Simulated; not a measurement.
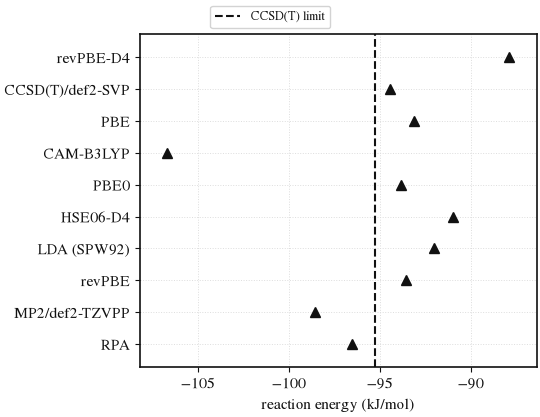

Electronic reaction energy of CH₇FSSi₂ (C[SiH2]S[SiH2]F) + H₂O (O) → Si₂H₅SOF (O[SiH2]S[SiH2]F) + CH₄ (C) (SMILES in brackets) at several levels (functionals in def2-TZVPP unless a basis is named), isolated molecules at PBE0-D4 triple-zeta geometries, minima by their frequencies, no zero-point or thermal terms. The line is frozen-core CCSD(T) at the basis limit (MP2 extrapolated from triple and quadruple zeta, plus CCSD(T) less MP2 in a smaller set). RPA holds a correlation term that converges slowly with the basis, so part of the distance to the limit is basis error. No dispersion term is added to PBE, CAM-B3LYP, PBE0 and revPBE. The distance of CCSD(T)/def2-SVP and MP2/def2-TZVPP to the limit includes basis error.

> What do zero-point energy and temperature add?

Zero-point change 2.4 kJ/mol; at 298.15 K and 1 bar the CCSD(T) limit plus thermal terms gives an enthalpy of reaction of −93.9 and a free energy of −90.6 kJ/mol (harmonic PBE0-D4 modes, ideal gas).

> Give the values.

```
           level  kJ/mol  less CCSD(T) limit
       revPBE-D4   −87.9                 7.4
CCSD(T)/def2-SVP   −94.4                 0.8
             PBE   −93.1                 2.1
       CAM-B3LYP  −106.7               −11.4
            PBE0   −93.8                 1.4
        HSE06-D4   −91.0                 4.3
     LDA (SPW92)   −92.0                 3.2
          revPBE   −93.6                 1.7
  MP2/def2-TZVPP   −98.5                −3.3
             RPA   −96.5                −1.3
   CCSD(T) limit   −95.2                 0.0
```

Known limits of this run: one conformer of each flexible molecule.
